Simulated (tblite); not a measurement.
## Run report: C2H7FGeNO, dissociation calculation

System: C2H7FGeNO, multiplicity 2.
Method: GFN1-xTB, R-SCC (tblite 0.8.0).

The geometry comes from this level: GFN2-xTB.

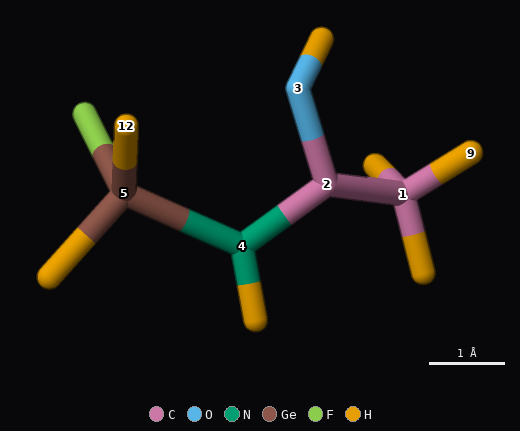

**Figure 1.** The structure as given in the input (stick view, seen at a tilt; atoms are numbered from 1 in the order of the input). Sticks mark near contacts.

**The input (script.py)**
```python
import json
import numpy as np
from tblite.interface import Calculator
from tblite.interface import symbols_to_numbers

symbols = list(map(str, np.loadtxt("molecule.xyz", skiprows=2, usecols=0, dtype=str, ndmin=1)))
numbers = np.array(symbols_to_numbers(symbols))
positions = np.loadtxt("molecule.xyz", skiprows=2, usecols=(1, 2, 3), ndmin=2) / 0.529177210903

def run(atoms, charge, uhf):
    xtb = Calculator("GFN1-xTB", numbers[atoms], positions[atoms], charge=charge, uhf=uhf)
    xtb.set("verbosity", 0)
    return xtb.singlepoint()

sp = run(list(range(len(numbers))), 0, 1)
a, b = [1, 2, 3, 4, 5, 9, 10, 11, 12], [0, 6, 7, 8]  # atoms on either side of the bond
channels = [[0, 0, 0, 1], [1, 1, -1, 0], [-1, 1, 1, 0]]  # charge and unpaired electrons of a, then of b
print(f"whole molecule: E = {sp.get('energy'):.8f} Eh")
print("fragment a:", " ".join(symbols[i] for i in a), "  fragment b:", " ".join(symbols[i] for i in b))
de = []
for qa, na, qb, nb in channels:
    ea, eb = run(a, qa, na).get("energy"), run(b, qb, nb).get("energy")
    de.append(float(ea + eb - sp.get("energy")))
    print(f"a({qa:+d}, {na}) + b({qb:+d}, {nb}): E(a) = {ea:.6f}, E(b) = {eb:.6f} Eh, snapping energy {de[-1] * 2625.4996:.3f} kJ/mol")
out = {k: np.asarray(sp.get(k)).tolist() for k in ("energy", "gradient", "charges", "dipole", "orbital-energies", "orbital-occupations")}
out.update(symbols=symbols, positions=(positions * 0.529177210903).tolist(), snap=de)
json.dump(out, open("results.json", "w"))
```

**File molecule.xyz**
```
13
start geometry
C      0.199790    -1.971590    -0.084600
C      0.135470    -0.603090     0.514930
O      1.314160     0.126060     0.603360
N     -0.897080     0.261680     0.139350
Ge    -0.523870     2.028230     0.002810
F      0.387080     2.186720    -1.491040
H      0.486030    -1.937770    -1.144980
H     -0.772580    -2.452500    -0.014300
H      0.927640    -2.581460     0.448570
H      2.013080    -0.287510     0.083920
H     -1.828000    -0.114160     0.215510
H      0.377220     2.624560     1.024890
H     -1.818930     2.720820    -0.298400
```

Run on 1 thread of AMD EPYC (Zen 3), 189 GiB of memory available, shared host.

Launch command:
```bash
python script.py
```

**The program's output**
```
whole molecule: E = -22.67538363 Eh
fragment a: C O N Ge F H H H H   fragment b: C H H H
a(+0, 0) + b(+0, 1): E(a) = -18.928254, E(b) = -3.622396 Eh, snapping energy 327.489 kJ/mol
a(+1, 1) + b(-1, 0): E(a) = -18.408732, E(b) = -3.823827 Eh, snapping energy 1162.636 kJ/mol
a(-1, 1) + b(+1, 0): E(a) = -19.065984, E(b) = -3.037670 Eh, snapping energy 1501.076 kJ/mol
```

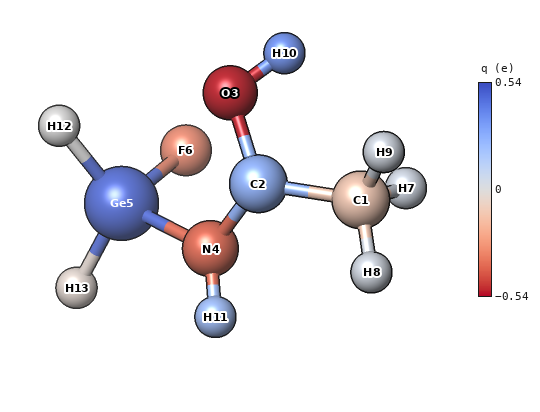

**Figure 2.** Mulliken charges, as the colour of each atom (ball-and-stick view, seen at a tilt; atoms are numbered from 1 in the order of the input). By element: C −0.11 to +0.25, O −0.51, N −0.38, Ge +0.47, F −0.33 and H −0.04 to +0.35 e.

**Results in brief**

| quantity | value |
| --- | --- |
| outcome | converged |
| total energy | −22.675384 hartree |
| basis functions | 43 |
| largest force | 0.744 eV/Å |
| dipole moment | 3.30 D |
| peak memory | 0.069 GiB |

The record of the run, not the program, notes: no spin polarisation.

Cost: the tblite run behind this (13 atoms in its input) took 0.49 s (wall time) on one thread of AMD EPYC (Zen 3). The machine was shared with other jobs.
